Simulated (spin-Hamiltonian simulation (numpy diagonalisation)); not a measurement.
# Simulated EPR of Ti³⁺

The curve is the simulated first-derivative EPR signal of Ti³⁺ in a powder at 9.5 GHz. The parameters are chosen ones, not those of a real sample.

| parameter | value |
| --- | --- |
| electron spin S | 1/2 |
| g along x, y, z | 1.9118, 1.9539, 1.9821 |
| A(⁴⁷Ti) along x, y, z (MHz) | 33.3, 33.3, 43.7 |
| isotopes | natural (7.4 % ⁴⁷Ti) |
| microwave frequency (GHz) | 9.5 |
| line width, peak to peak (mT) | 3 |

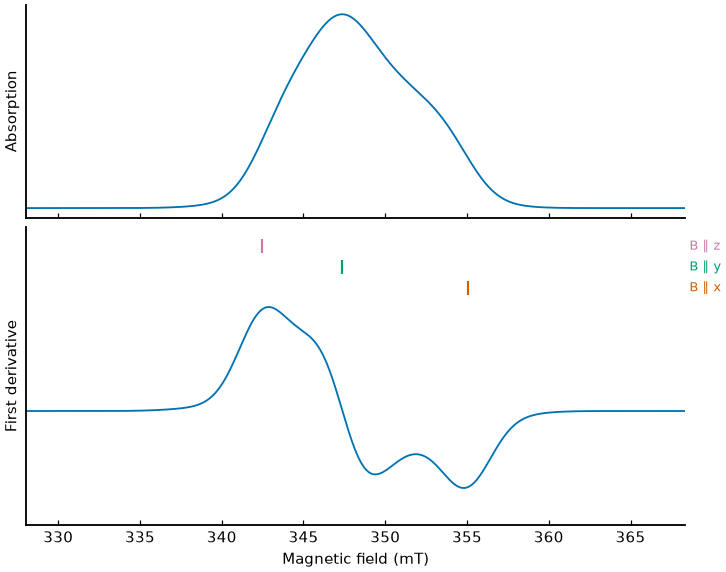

The marks above the curve show where single crystallites absorb with the field along the named axis, hyperfine splitting left out. The main signal is spread out because g depends on direction. It starts near 342.4 mT, where crystallites with the axis of largest g (1.9821) along the field absorb, and ends near 355.0 mT (g = 1.9118).
